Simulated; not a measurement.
## What other settings do to the phonons of BN (model cell, started as rocksalt type)

Which inputs matter for the phonons of BN (model cell, started as rocksalt type), and which break the run?

Method: DFT PBEsol, scalar-relativistic, plane waves, PAW; PAW set soft_1.

The structure was built from a prototype and need not be the compound's stable phase.

## (1) The structure

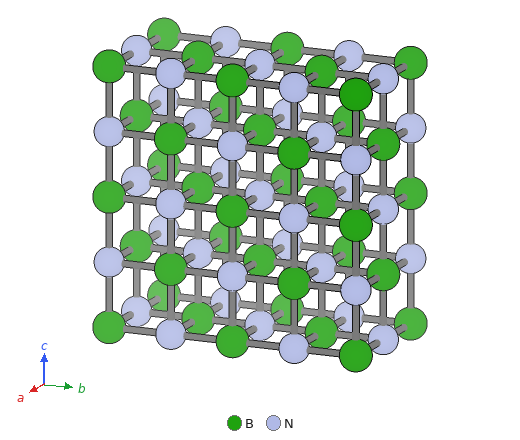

The cell as given, slightly off an axis (boron green, nitrogen light blue). 1×2×2 cells are drawn. This picture shows the conventional cell, with its axes. Some periodic images of atoms are drawn too.

## (2) Zone-centre response

The cell comes from relaxations at this level that are not shown. The zone centre comes first: it holds the modes that light can see, as far as symmetry allows. The response to a homogeneous field gives the Born charges and the dielectric tensor, and its change with displacement the Raman tensors.

Input file input.yaml:

```yaml
crystal:
  lattice:
    - [0.0, 1.7411762025, 1.7411762025]
    - [1.7411762025, 0.0, 1.7411762025]
    - [1.7411762025, 1.7411762025, 0.0]
  atoms:
    - { symbol: B, position: [0.0, 0.0, 0.0] }
    - { symbol: "N", position: [0.5, 0.5, 0.5] }
kpoints:
  mp_grid: { grid: [12, 12, 12] }
hamiltonian:
  xc: pbesol
  pseudopotentials: { kind: paw, paw: { folder: soft_1 }, xc_functional: pbe }
scf:
  occupations: { method: fixed }
output:
  eigenvalues: true
phonons:
  method: dfpt
  dielectric: true
  rigid_motions: translations
  raman: true
```

Command:

```sh
dft run input.yaml --threads 4 --pin off --max-ram 10240MiB --backend cpu --events-out ev --progress --plain --runs-dir out
```

Numbers of over 12 decimals in the logs are rounded to 6 here.

Log:

```text
Engine: dft, x86_64-unknown-linux-gnu
Pseudopotentials: kind: paw
Pseudopotential: B, paw, valence charge 3, recommended cutoff 420 eV (normal), soft_1/B.paw
Pseudopotential: N, paw, valence charge 5, recommended cutoff 420 eV (normal), soft_1/N.paw
Functional definition: PBEsol
  exchange = pbesol_x
  correlation = pbesol_c
Crystal: 2 atoms, lattice volume = 10.557 Å³
Basis set: ecut = 420 eV, 181 PW (Γ), exchange–correlation on 36×36×36 points (8 copies of the dense FFT grid, shifted against one another)
Bands: 8, of which v1, the nominal top of the filled ones, is band 4 counted from 1 (3 counted from 0)
Symmetry: 48 space group operations
k-points: 163 of 1728 (irreducible under 8 space group operations, time reversal used)
Non-local potential: B, projectors of the file, l = 0: 2, l = 1: 2, l = 2: 1
Non-local potential: N, projectors of the file, l = 0: 2, l = 1: 2, l = 2: 1
PAW form: soft (Blöchl's): semilocal exchange-correlation on the pseudo side does not see the compensation charge
PAW frozen core: B, regenerated for the run's functional, and the local potential with it (the file was generated under x = pbe(κ = 0.804, μ = 0.219515), c = pbe(β = 0.066725))
PAW frozen core: N, regenerated for the run's functional, and the local potential with it (the file was generated under x = pbe(κ = 0.804, μ = 0.219515), c = pbe(β = 0.066725))
PAW one-centre angular grid: B, 110 points (default); XC on 64 Gauss nodes
PAW one-centre angular grid: N, 110 points (default); XC on 64 Gauss nodes
Initial density: superposition of atomic densities (chi_scale 0.1, normalization cell, long waves kept (reshape's long-wave potential 0.00 eV rms))
Initial wavefunctions: pseudopotential atomic-orbital guess
Functional: x = pbesol(κ = 0.804, μ = 0.123457), c = pbesol(β = 0.046)
SCF iter   1: F=—  HF=-530.916108 eV  |F-HF|=—  |Δ(HF+E_count)|=         —  Δρ=1.31e-1  dr2=1.53e0  ethr=3.10e-3  ⟨swp⟩=3.7  Hψ=7429  notcnv=0  defer=300
preconditioner: auto → none  [insulator: Δε(μ)=2.543 eV  Ē_g=19.100 eV  n_scr=0 (ndim 8)  ℏωp=32.3 eV  f_vac=0.000  ε∞_Penn≈3.9]
SCF iter   2: F=—  HF=-530.507721 eV  |F-HF|=—  |Δ(HF+E_count)|=   4.08e-1  Δρ=5.52e-2  dr2=1.75e-1  ethr=3.10e-3  ⟨swp⟩=2.1  Hψ=3806  notcnv=0  defer=54
SCF iter   3: F=—  HF=-530.469616 eV  |F-HF|=—  |Δ(HF+E_count)|=   3.81e-2  Δρ=1.96e-2  dr2=1.37e-2  ethr=2.18e-3  ⟨swp⟩=2.6  Hψ=1977  notcnv=0  defer=318
SCF iter   4: F=—  HF=-530.473176 eV  |F-HF|=—  |Δ(HF+E_count)|=   3.56e-3  Δρ=1.07e-3  dr2=6.62e-5  ethr=1.71e-4  ⟨swp⟩=2.0  Hψ=1666  notcnv=0  defer=322
SCF iter   5: F=—  HF=-530.473182 eV  |F-HF|=—  |Δ(HF+E_count)|=   5.82e-6  Δρ=2.49e-4  dr2=3.17e-6  ethr=8.27e-7  ⟨swp⟩=1.8  Hψ=1619  notcnv=0  defer=104
SCF iter   6: F=—  HF=-530.473180 eV  |F-HF|=—  |Δ(HF+E_count)|=   1.43e-6  Δρ=2.70e-5  dr2=4.31e-8  ethr=3.96e-8  ⟨swp⟩=2.1  Hψ=1937  notcnv=0  defer=1
SCF iter   7: F=—  HF=-530.473181 eV  |F-HF|=—  |Δ(HF+E_count)|=   4.47e-7  Δρ=1.85e-6  dr2=1.59e-10  ethr=5.39e-10  ⟨swp⟩=1.8  Hψ=1600  notcnv=0
SCF iter   8: F=-530.473181 eV  HF=-530.473181 eV  |F-HF|=6.82e-13  |Δ(HF+E_count)|=  1.48e-12  Δρ=2.02e-7  dr2=1.42e-12  ethr=1.25e-12  ⟨swp⟩=5.7  Hψ=5756  notcnv=0
SCF 1 converged in 8 iterations: F = -530.473181 eV  dr2 = 1.42e-12
  greatest PAW one-centre occupation: 0.788 electrons in one spin orbital (limit 2), on the N atom at site 1 (counted from 0), in its partial waves of l = 0
NSCF: frozen V_eff on 35 k-points
DFPT response loops at Γ: preconditioner auto → none (the input reference at scf.mixing.eps_inf says where Resta's filter doesn't serve); β = 0.50; Broyden in place of MSR1
── the response to a field inside a basis, on 18×18×18 k-points: an SCF that follows is theirs, and a resumed run solves both again ──
Bands: 5, of which v1, the nominal top of the filled ones, is band 4 counted from 1 (3 counted from 0)
k-points: 570
Initial density: handed on by an earlier stage of this run
Initial wavefunctions: pseudopotential atomic-orbital guess (no wavefunctions were taken with the density)
Eigensolver: Dense (570 Hₖ)
SCF iter   1: F=—  HF=-530.475382 eV  |F-HF|=—  |Δ(HF+E_count)|=         —  Δρ=5.29e-4  dr2=3.61e-6  ethr=1.00e-1
preconditioner: auto → none  [insulator: Δε(μ)=1.368 eV  Ē_g=13.809 eV  n_scr=0 (ndim 8)  ℏωp=32.3 eV  f_vac=0.000  ε∞_Penn≈6.5]
SCF iter   2: F=—  HF=-530.475385 eV  |F-HF|=—  |Δ(HF+E_count)|=   2.36e-6  Δρ=2.60e-4  dr2=9.50e-7  ethr=4.51e-8
SCF iter   3: F=—  HF=-530.475386 eV  |F-HF|=—  |Δ(HF+E_count)|=   1.06e-6  Δρ=7.16e-5  dr2=3.54e-7  ethr=1.19e-8
SCF iter   4: F=—  HF=-530.475386 eV  |F-HF|=—  |Δ(HF+E_count)|=   9.17e-8  Δρ=8.29e-6  dr2=2.08e-9  ethr=4.43e-9
SCF iter   5: F=-530.475386 eV  HF=-530.475386 eV  |F-HF|=2.27e-12  |Δ(HF+E_count)|=  5.27e-10  Δρ=3.83e-7  dr2=4.37e-12  ethr=2.60e-11
SCF 1 converged in 5 iterations: F = -530.475386 eV  dr2 = 4.37e-12
  greatest PAW one-centre occupation: 0.787 electrons in one spin orbital (limit 2), on the N atom at site 1 (counted from 0), in its partial waves of l = 0
DFPT response loops at Γ: mixed as the last ones told, above
DFPT response loops at Γ: mixed as the last ones told, above
SCF converged after 8 iterations
Free energy (F): -530.473181 eV
Harris-Foulkes:  -530.473181 eV  (|F-HF|=6.82e-13)
Internal energy: -530.473181 eV  (E = F + TS)
E sigma→0 (E₀):  -530.473181 eV
Fermi energy:    14.751726 eV
--- Per-component energies (eV) ---
  E_band       = 47.283131
  E_kinetic    = 181.478388
  E_local      = -108.812233  (includes V_loc(G=0)·N_el)
  E_nonlocal   = 42.256398
  E_hartree    = 34.983919
  E_xc         = -92.366878
  E_vxc        = -114.763340  (∫ρ·V_xc dr)
  E_paw        = -198.169731  (= ΣΔE_a)
  E_vpaw       = -22.844823  (= ΣTr[D̂ρ^β])
  E_aug_tail   = 0.000912  (compensation charges beyond the density's cutoff)
  E_ewald      = -389.886764
  E_core_change = 0.042810  (= ΣΔE_core)
  E_smearing   = -0.000000  (= −TS)
  E_closure    = 0.000000  (closes the sum)
  Σ components = -530.473181   (vs F -530.473181, Δ=0.00e0)
--- Band table (eV; the first three rows and the last of 163) ---
  k-point 0: bands = ["-7.9461", "13.8130", "13.8130", "13.8130", "24.1389", "26.8412", "26.8412", "26.8412"]
  k-point 1: bands = ["-7.7487", "12.9671", "13.7961", "13.7961", "24.3449", "26.1661", "26.1661", "26.7163"]
  k-point 2: bands = ["-7.1615", "10.8646", "13.7698", "13.7698", "24.2049", "24.6128", "24.6128", "26.9083"]
  k-point 162: bands = ["0.4063", "5.0465", "5.0465", "7.6743", "21.9492", "22.5741", "29.1623", "29.1623"]
--- Phonons (Γ-DFPT): 2 representative perturbations + reference, on 163 of 1728 k-points (Σ response iterations 6) ---
  k mesh reduced under 8 symmetry operations, with k and −k counted as one. Each operation leaves every solved perturbation unchanged. A smaller set is not considered because the run solves the response to a homogeneous field
  ASR residual: 5.275e-5 → 0.000e0 eV/Å²; symmetrization residual: 2.636e-7 eV/Å²
  ASR residual per site (eV/Å²): 1.28e-5 5.28e-5
  Γ frequencies (cm⁻¹): -685.64 -685.64 -685.64 0.00 0.00 0.00
  ε∞ (high-frequency dielectric tensor):
        8.565195     0.000000     0.000000
        0.000000     8.565195    -0.000000
        0.000000    -0.000000     8.565195
  softest optical mode at Γ: -685.64 cm⁻¹; the repairs (sum rule, projections) moved no ω² at Γ by more than (1.03 cm⁻¹)²
  Born effective charges Z* (e; rows j = field, columns β = displacement):
    site 0:
         3.84124   -0.00000    0.00000
        -0.00000    3.84124   -0.00000
        -0.00000    0.00000    3.84124
    site 1:
        -3.84124    0.00000   -0.00000
         0.00000   -3.84124    0.00000
         0.00000   -0.00000   -3.84124
  Z* charge neutrality: 7.779e-4 e pre-enforcement
  solved inside a basis spanned on kpoints, on 18×18×18 k-points transformed towards the longest dipole: ε∞ is read to err by 2.3e-2, Z* by 1.3e-2 e (field_mesh: kpoints solves on kpoints); Z* is corrected for what the basis lacks
  Raman tensors (in the event stream and the table raman_tensors.tsv): an entry may err by 1.3e-4 Å², one of the second-order susceptibility by 1.8e-20 pm/V (basis, points and sum rule); their sum over the sites missed zero by 1.809e-22 Å² ahead of its enforcement
  optical modes at Γ without the LO–TO term, one row a degenerate level:
      ω (cm⁻¹)  modes    IR ((D/Å)²/amu)  static Raman (Å⁴/amu)  depolarisation
       -685.64      3           167.3801                 0.0000               —
  optical modes at Γ + LO–TO along q̂ = [1.0000, 0.0000, 0.0000]:
      ω (cm⁻¹)  modes    IR ((D/Å)²/amu)  static Raman (Å⁴/amu)  depolarisation
       -685.64      2           111.5867                 0.0000               —
        919.72      1            55.7934                 0.0000               —
  optical modes at Γ + LO–TO along q̂ = [0.0000, 1.0000, 0.0000]:
      ω (cm⁻¹)  modes    IR ((D/Å)²/amu)  static Raman (Å⁴/amu)  depolarisation
       -685.64      2           111.5867                 0.0000               —
        919.72      1            55.7934                 0.0000               —
  optical modes at Γ + LO–TO along q̂ = [0.0000, 0.0000, 1.0000]:
      ω (cm⁻¹)  modes    IR ((D/Å)²/amu)  static Raman (Å⁴/amu)  depolarisation
       -685.64      2           111.5867                 0.0000               —
        919.72      1            55.7934                 0.0000               —
```

The job ended after 58 s (4 threads of Intel Xeon Platinum 8375C at 2.90GHz (Ice Lake), shared host; peak memory 1.2 GiB).

Numbers from this step:

* gap on the k-mesh: 1.282 eV
* volume per atom: 5.279 Å³
* sum-rule residual before enforcement: 5.28e-5 eV/Å²
* miss of the charge sum rule: 7.78e-4 e
* estimated error of the dielectric tensor: 0.02299
* estimated error of the Born charges: 0.01252 e
* point group: m-3m
* highest optical mode at the zone centre (no LO-TO term): -685.6 cm⁻¹
* lowest optical zone-centre mode: -685.6 cm⁻¹
* mean high-frequency dielectric constant: 8.565
* largest Born charge (third of the trace): 3.841 e
* top of the zone-centre spectrum with the field: 919.7 cm⁻¹

Without the LO-TO term. Patterns of degenerate modes are one choice out of their space. Modes at Γ, with each element's share of the kinetic energy (negative means imaginary):

| mode | frequency (cm⁻¹) | symmetry | B % | N % |
| --- | --- | --- | --- | --- |
| 1 | -685.6 | T1u | 56 | 44 |
| 2 | -685.6 | T1u | 56 | 44 |
| 3 | -685.6 | T1u | 56 | 44 |
| 4 | 0.0 | acoustic | 44 | 56 |
| 5 | 0.0 | acoustic | 44 | 56 |
| 6 | 0.0 | acoustic | 44 | 56 |

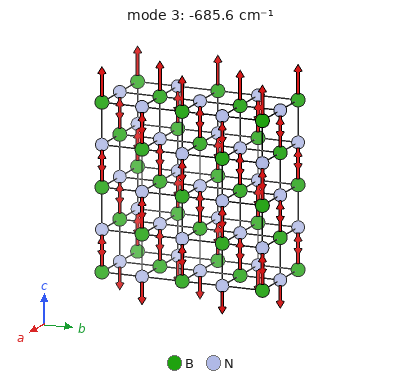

Displacement patterns of mode 3 at Γ; arrows are exaggerated. 1×2×2 conventional cells are drawn. Some periodic images of atoms are drawn too.

Before it was imposed, the acoustic sum rule was missed by 5.3e-5 eV/Å² and the charge sum rule by 7.8e-4 e. Small misses are needed for a sound result but don't prove that mesh and cutoff are converged. The lowest optical mode is imaginary, 685.6i cm⁻¹, so the energy falls along it.

## (3) The dispersion

Stability and thermal properties need the whole zone. Linear response on a 6×6×6 q mesh gives force constants as far as a supercell of that size would, and the tensors from the zone-centre run are typed in so that the long-range dipole term is interpolated apart.

input.yaml, the sections that differ from step 2:

```yaml
phonons:
  method: dfpt
  qmesh: [6, 6, 6]
  temperatures: { t_max: 1000, t_step: 50 }
  qpath:
    path:
      - [[0.0, 0.0, 0.0], [0.5, 0.0, 0.5], [0.625, 0.25, 0.625]]
      - [[0.375, 0.375, 0.75], [0.0, 0.0, 0.0], [0.5, 0.5, 0.5], [0.5, 0.25, 0.75], [0.5, 0.0, 0.5]]
    npoints: 10
  non_analytic_term:
    high_frequency_dielectric_tensor: [[8.5652, 0.0, 0.0], [0.0, 8.5652, 0.0], [0.0, 0.0, 8.5652]]
    born_effective_charges:
      - { species: B, tensor: [[3.8412, 0.0, 0.0], [0.0, 3.8412, 0.0], [0.0, 0.0, 3.8412]] }
      - { species: "N", tensor: [[-3.8412, 0.0, 0.0], [0.0, -3.8412, 0.0], [0.0, 0.0, -3.8412]] }
    source: "zone-centre run at this cell"
# crystal, kpoints, hamiltonian, scf, output: as in step 2
```

Log:

```text
[...]
Crystal: 2 atoms, lattice volume = 10.557 Å³
Basis set: ecut = 420 eV, 181 PW (Γ), exchange–correlation on 36×36×36 points (8 copies of the dense FFT grid, shifted against one another)
Bands: 8, of which v1, the nominal top of the filled ones, is band 4 counted from 1 (3 counted from 0)
Symmetry: 48 space group operations
k-points: 72 of 1728
[...]
SCF iter   1: F=—  HF=-530.916076 eV  |F-HF|=—  |Δ(HF+E_count)|=         —  Δρ=1.31e-1  dr2=1.53e0  ethr=3.10e-3  ⟨swp⟩=3.7  Hψ=3290  notcnv=0  defer=131
[...]
SCF iter   8: F=-530.473181 eV  HF=-530.473181 eV  |F-HF|=6.82e-13  |Δ(HF+E_count)|=  2.73e-12  Δρ=2.02e-7  dr2=1.43e-12  ethr=1.00e-12  ⟨swp⟩=5.7  Hψ=2552  notcnv=0
SCF 1 converged in 8 iterations: F = -530.473181 eV  dr2 = 1.43e-12
[...]
NSCF: frozen V_eff on 72 k-points
[...]
DFPT response loops at q = (0, 0, 0) (fractional): preconditioner auto → none (the input reference at scf.mixing.eps_inf says where Resta's filter doesn't serve); β = 0.50; Broyden in place of MSR1
[...]
SCF converged after 8 iterations
Free energy (F): -530.473181 eV
[...]
Internal energy: -530.473181 eV  (E = F + TS)
E sigma→0 (E₀):  -530.473181 eV
Fermi energy:    14.751726 eV
[...]
--- Band table (eV; the first three rows and the last of 72) ---
[...]
--- Phonons (Γ-DFPT): 2 representative perturbations + reference (Σ response iterations 6) ---
  ASR residual: 5.273e-5 → 0.000e0 eV/Å²; symmetrization residual: 2.945e-7 eV/Å²
  ASR residual per site (eV/Å²): 1.28e-5 5.27e-5
  Γ frequencies (cm⁻¹): -685.64 -685.64 -685.64 0.00 0.00 0.00
--- Phonons (arbitrary-q DFPT): 16 irreducible q on the 6×6×6 mesh ---
  q = [0.0000, 0.0000, 0.0000] (star 1, of the zone-centre solve; hermiticity 5.58e-8, symmetrization 7.58e-15): -685.64 -685.64 -685.64 -0.00 -0.00 -0.00
  q = [0.0000, 0.0000, 0.1667] (star 8, 2 solved perturbations on 936 of 1728 k-point pairs; hermiticity 3.71e-8, symmetrization 1.66e-12): -628.89 -628.89 205.04 205.04 464.62 981.28
[...]
q = [0.0000, 0.1667, 0.1667] (star 6, 4 solved perturbations in 1608 linear systems a pass and spin channel, the states on 510 of 1728 k-point pairs; hermiticity 1.93e-8, symmetrization 9.99e-13): -634.13 -634.13 340.01 341.83 341.83 921.14
[...]
sum rule: each row above includes the acoustic sum rule's correction from the zone centre's row sums; it moved no ω² by more than (1.01 cm⁻¹)²
  mesh force constants: q→R imaginary residual 2.24e-16; ASR residual 5.273e-5 → 0.000e0 eV/Å²; symmetrization residual 1.243e-14 eV/Å²
  interpolated dispersion: 63 rows × 6 modes
  density of states and harmonic sums: on the 30×30×30 q-mesh, interpolated from the force constants of a 6×6×6 supercell (with the dipole–dipole term of supplied tensors)
  largest difference from the sums on the solved wave vectors: F 1.36e-2 eV, S 2.23e-5 and C_V 8.50e-6 eV/K
  zero-point energy: 0.141744 eV/cell   skipped modes (ω ≤ 0): 1535, of them read as no rigid motion or as one in doubt: 1532 (2.030e0 modes/cell left out, lowest -685.64 cm⁻¹)   left out of the sums: 3.38e-1 of the cell's modes: C_V's classical limit lies that fraction below 3 k_B per atom; for a crystal, a wire or a layer, F and S can be off by more, and a phonons.interpolated_qmesh denser along its periods is the remedy for the sampling
```

The job ended after 78 s (4 threads; peak memory 0.79 GiB).

This step gave:

```yaml
sum_rule_residual_before_enforcement: 5.27e-5 eV/Å²
lowest_frequency_on_the_path: -685.6 cm⁻¹
highest_frequency_on_the_path_or_at_a_solved_wavevector: 1093 cm⁻¹
lowest_mode_on_the_q_mesh_acoustic_modes_at_gamma_apart: -685.6 cm⁻¹
```

Frequencies (cm⁻¹) solved at each irreducible wavevector; negative means imaginary. Frequencies by wavevector, by row:

| q in reciprocal lattice units | star | mode 1 | mode 2 | mode 3 | mode 4 | mode 5 | mode 6 |
| --- | --- | --- | --- | --- | --- | --- | --- |
| 0 0 0 | 1 | -685.6 | -685.6 | -685.6 | 0 | 0 | 0 |
| 0 0 0.1667 | 8 | -628.9 | -628.9 | 205 | 205 | 464.6 | 981.3 |
| 0 0 0.3333 | 8 | -474.2 | -474.2 | 263.2 | 263.2 | 785.7 | 1066 |
| 0 0 -0.5 | 4 | -275.4 | -275.4 | 120.7 | 120.7 | 900.5 | 1093 |
| 0 0.1667 0.1667 | 6 | -634.1 | -634.1 | 340 | 341.8 | 341.8 | 921.1 |
| 0 0.1667 0.3333 | 24 | -547.8 | -471.6 | 300.3 | 409.1 | 643 | 948.6 |
| 0 0.1667 -0.5 | 24 | -382.7 | -122.5 | 234.4 | 350 | 844.8 | 951.5 |
| 0 0.1667 -0.3333 | 24 | -440.4 | -230.9 | -61.2 | 499.9 | 800.1 | 968.3 |
| 0 0.1667 -0.1667 | 12 | -585.9 | -496.9 | 152.2 | 510.1 | 572.3 | 978 |
| 0 0.3333 0.3333 | 6 | -527.4 | -527.4 | 401.6 | 469.2 | 469.2 | 881.3 |
| 0 0.3333 -0.5 | 24 | -445.6 | -234.2 | 143.1 | 455.8 | 640.2 | 858.7 |
| 0 0.3333 -0.3333 | 12 | -340 | -313.1 | 348.9 | 532.6 | 788.3 | 820.5 |
| 0 -0.5 -0.5 | 3 | -470 | -470 | 68.4 | 482.2 | 482.2 | 859.9 |
| 0.1667 0.3333 -0.5 | 24 | -475.5 | -191.4 | 156 | 598.1 | 640.9 | 897.3 |
| 0.1667 0.3333 -0.3333 | 24 | -314.4 | -311.2 | 386.4 | 493.3 | 810.6 | 811.7 |
| 0.1667 -0.5 -0.3333 | 12 | -410.1 | -241.3 | 257.6 | 549.4 | 668.8 | 823.4 |

Symmetry leaves 16 wavevectors to solve. The lowest mode among them, the acoustic zeros apart, lies at Γ and is imaginary, 685.6i cm⁻¹, so the energy falls along it.

## (4) Test: Raman on, field off

The change under test: Raman on, field off. Against the base run the input also has no q mesh and a cap on SCF iterations.

This step: DFT PBEsol, scalar-relativistic, plane waves, PAW.

input.yaml, the sections that differ from step 3:

```yaml
scf:
  occupations: { method: fixed }
  max_iter: 100
phonons:
  method: dfpt
  dielectric: false
  raman: true
# crystal, kpoints, hamiltonian, output: as in step 3
```

Log:

```text
Error: invalid value for `phonons.raman`: set without dielectric: true under method: dfpt — Raman tensors are formed of the response to a field; remove raman, or set dielectric: true
```

The job ended after 0.03 s (4 threads; peak memory 0.043 GiB).

The input was rejected at the start.

The program's message: “Error: invalid value for `phonons.raman`: set without dielectric: true under method: dfpt — Raman tensors are formed of the response to a field; remove raman, or set dielectric: true”

The fault put into the input: Raman tensors without the field response.

[end of part 1 of 2]

[Logs are printed without paths, hosts, clocks, repeated set-up lines and the standing remarks that a program may print on its own settings, such as how far it seeks lower states.]

[Hosts, paths, dates, database ids (printed as entryN), source tags and the programs' standing remarks are cut or masked in the printed files.]
